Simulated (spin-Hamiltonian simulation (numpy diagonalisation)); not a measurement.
# A boron centre at 1.1 and 9.4 GHz

Powder spectra of a spin-1/2 centre with a boron nucleus, simulated with one spin Hamiltonian at two microwave frequencies and drawn against g in place of the field. Parameters: spin S = 1/2; g = 2.0138; A⊥(¹¹B) = 83.0 MHz and A∥(¹¹B) = 165 MHz. The lines are 3 mT wide (peak to peak).

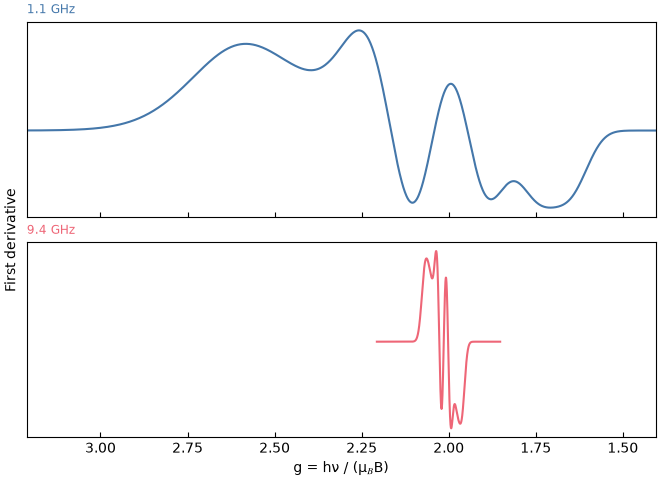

The hyperfine splitting by ¹¹B is about the same in field at each frequency, so on the g scale it shrinks as the frequency grows. A fifth of natural boron is ¹⁰B, whose spin of 3 adds seven lines of its own.
